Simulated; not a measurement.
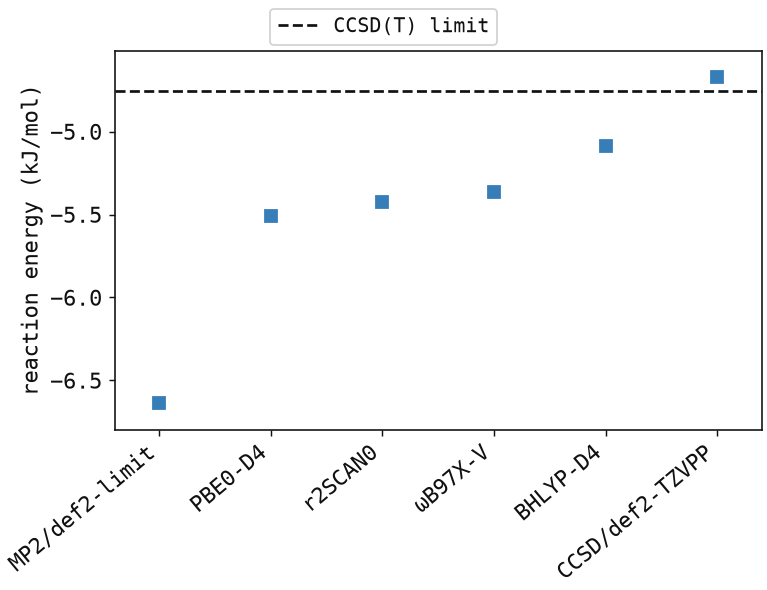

Electronic reaction energy of CH₈B₂N₂ (BNBNC) + Si₂NH₇ ([SiH3]N[SiH3]) → BSi₂NH₈ (BN([SiH3])[SiH3]) + CH₇BN₂ (CNBN) (SMILES in brackets) at several levels (functionals in def2-TZVPP unless a basis is named), isolated molecules at PBE0-D4 triple-zeta geometries, minima by their frequencies, no zero-point or thermal terms. The line is frozen-core CCSD(T) at the basis limit (MP2 extrapolated from triple and quadruple zeta, plus CCSD(T) less MP2 in a smaller set). No dispersion term is added to r2SCAN0. The distance of CCSD/def2-TZVPP to the limit includes basis error.

Q: What range do the values span, the line included?

A: From −6.6 kJ/mol (MP2/def2-limit) to −4.7 kJ/mol (CCSD/def2-TZVPP).

Q: Give the values.

A:
```csv
level,kJ/mol,less CCSD(T) limit
MP2/def2-limit,−6.6,−1.9
PBE0-D4,−5.5,−0.8
r2SCAN0,−5.4,−0.7
ωB97X-V,−5.4,−0.6
BHLYP-D4,−5.1,−0.3
CCSD/def2-TZVPP,−4.7,0.1
CCSD(T) limit,−4.8,0.0
```

Note: one conformer of each flexible molecule.
